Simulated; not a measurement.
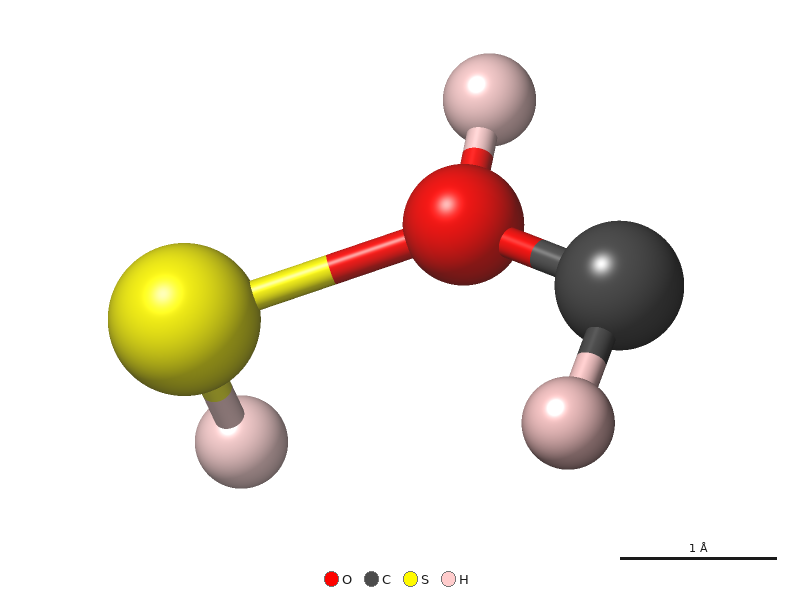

Rendered structure (ball-and-stick style). Every bond is drawn as one stick, whatever its order.

State: charge +1, singlet. The geometry was computed by an optimisation with PBE0-D4/def2-TZVP. No frequency run is at hand to confirm it as a minimum.

Q: Give the formula.

A: CH3OS(+), 6 atoms: 1 carbon, 3 hydrogen, 1 oxygen and 1 sulfur.

Q: Count the bonded pairs by element.

A: 1 C–O, 1 O–H, 1 O–S, 1 S–H, 1 C–H. Sticks follow a distance rule.

Q: How many sets of symmetry-equivalent atoms are there?

A: 6: 1 O, 1 C, 1 S, 1 H, 1 H, 1 H.

Cost: the PBE0-D4/def2-TZVP run behind this (6 atoms in its input) took 34 s of wall time on 2 threads of Arm Neoverse V1. The host was shared with other jobs. The program was a development build.
